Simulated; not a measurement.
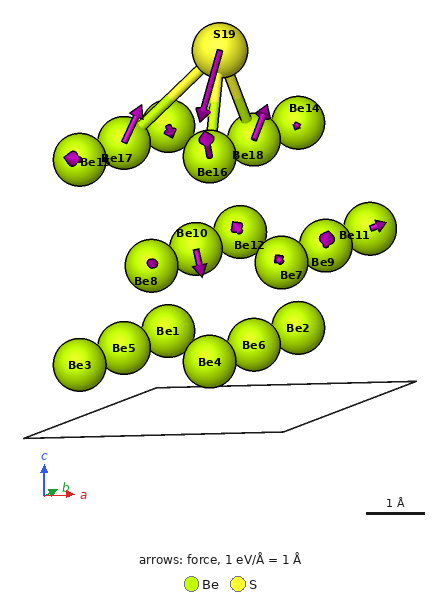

Starting geometry of a slab of composition Be18S with the computed forces as purple arrows. The picture is a ball-and-stick view of the cell of the calculation, outlined in the plane, without the vacuum (origin shifted), seen slightly off an axis.

It is S on Be(0001), set down by a guess. The run was meant to prepare an end point of a later path (adatom hop) calculation, from a guessed geometry; whether the relaxed structure still is that end point isn't judged here. 6 atoms are held fixed.

The calculation used DFT r2SCAN-D3(BJ), scalar-relativistic, plane waves, PAW. Settings: plane-wave cutoff 500 eV; k-point mesh 5 × 4 × 1; occupations gaussian; smearing width 0.05 eV; no spin polarisation; atoms relaxed in a fixed cell; force threshold 0.03 eV/Å; at most 60 steps.

Question: Is this structure relaxed? If not, where do the atoms go?

Answer: It isn't relaxed: the largest force vector, on the S atom, is 1.38 eV/Å. The final displacements follow the starting forces only in part (cosine between the two patterns 0.59). After 6 geometry steps the energy has fallen by 0.475 eV per cell of the calculation. Largest force component left free by the constraints: 1.3 eV/Å at the start, 0.0091 eV/Å at the end. The atom that moves furthest is the S atom (0.48 Å at 78° to the normal (−c side)). By element the largest moves are S 0.48 Å, Be 0.17 Å. The cell stays as it was. Near-neighbour distances that change, for instance: Be–S 2.456 → 2.033 Å, Be–S 2.070 → 2.027 Å, Be–S 2.051 → 2.047 Å. Among the angles between lasting bonds that change: Be–S–Be 60.3° → 73.3°, Be–S–Be 60.1° → 71.1°, Be–S–Be 67.5° → 73.1°.

Limits of the set-up: the periodic images lie only 4.6 Å apart, so the values are limited by the cell's size.

Time and hardware: the r2SCAN-D3(BJ) relaxation behind this (19 atoms in its input) took 2.3 min (wall time) on 2 threads of Intel Xeon Platinum 8488C (Sapphire Rapids), with a peak memory of 1.6 GiB. Command: `dft run input.yaml --threads 2 --pin off --max-ram 5120MiB --backend cpu --events-out ev --progress --plain --runs-dir out`. The host was shared, so the time is rough. The program was a development build.
